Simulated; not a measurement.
# States layer by layer in K/Ir(111)

The density of states of K/Ir(111), projected onto the atoms of each layer (PBE, 6 × 6 k-points in the plane). Symbols along the top name the layers, the dashed line is the Fermi level. The brightest or darkest 1 % of values share one colour.

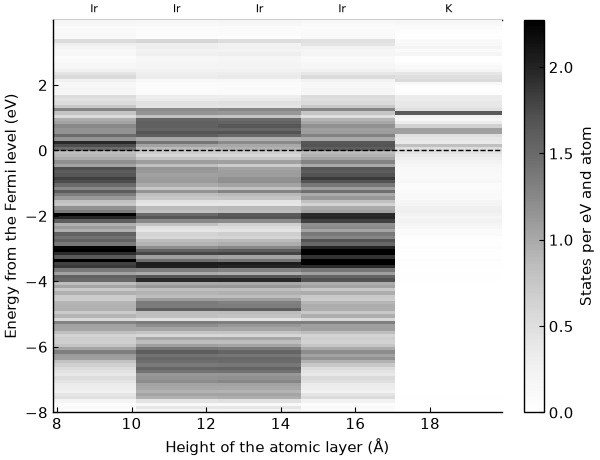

Within 1 eV of the Fermi level the Ir layers at 9.0 and 15.6 Å have the most states, 1.35 per eV and atom, and the K layer at 18.5 Å (one atom a cell, where full layers have four) the fewest, 0.41. There is one K atom to 25.5 Å² of surface. K sits on the upper face alone, in fcc hollows; whether it would rather sit elsewhere isn't told here. The lower face is bare. Spin–orbit coupling is left out.

Values given without a source come from calculations.

The run (relaxation of atoms and DOS, PBE, KIr16, 17 atoms, k-mesh 6×6×1, cutoff 420 eV) took 2.1 min on 4 threads of Arm Neoverse V2, shared host.
